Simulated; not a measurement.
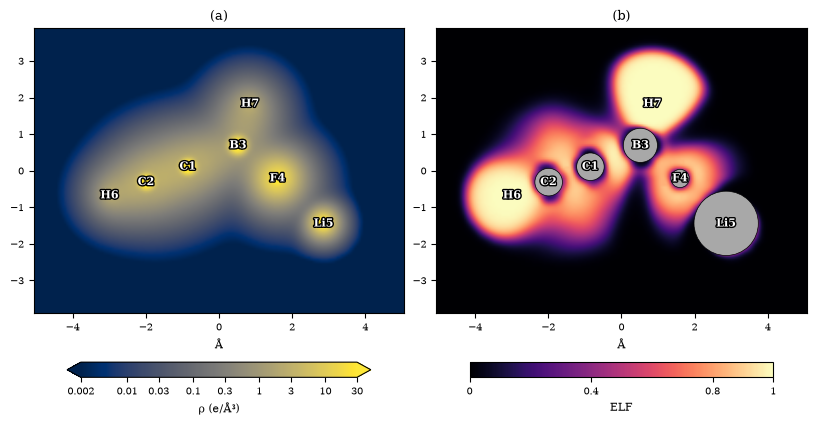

C$_{2}$H$_{2}$BFLi (charge +1). (a) total electron density; (b) ELF on the molecular plane. Grey discs cover the atomic cores in the ELF map.

Geometry: B3LYP/6-31G*.

All numbers below come from isolated molecule in a Gaussian basis; Kohn-Sham density functional theory, functional PBE0.

```xyz
7

C     0.9154   -2.3611    0.1343
C     0.6076   -3.5150    0.3671
B     1.3617   -0.9695   -0.1315
F     0.3771   -0.0493   -0.5571
Li   -0.9382    0.9942   -1.0785
H     0.3432   -4.5322    0.5736
H     2.4428   -0.5011   -0.0394
```

Describe what can be read from this map.

- The section cuts through C, B, F, Li and H sites.
- C–C (1.22 Å): the density is about 2.8 e/Å³ at the midpoint; the ELF peaks at about 0.85 between the atoms; a multiple bond.
- B–F (1.41 Å): ρ at the midpoint is about 1.7 e/Å³; the ELF peaks at about 0.85 between the atoms, as expected for a polar covalent bond.
- C–B (1.49 Å): ρ at the midpoint is about 1.6 e/Å³; the ELF peaks at about 1 between the atoms (a covalent bond).
- Li–F (1.76 Å): the density is about 0.45 e/Å³ at the midpoint; the ELF peaks at about 0.85 in the valence shell of F, 0.5 Å from its nucleus, and falls to about 0.05 next to Li (a closed-shell, largely ionic contact).
- C–H (1.07 Å): ρ at the midpoint is about 2.2 e/Å³; the ELF climbs to about 1 towards the hydrogen, as it does in any bond to H: a covalent bond by its length.

The run behind this (7 atoms in its input) took 6 s on one thread of Arm Neoverse V2. Launch command: `dft run input.yaml --threads 1 --pin off --max-ram 2610MiB --events-out events.jsonl --progress --plain --runs-dir runs`. The host was shared with other jobs. The program was a development build.
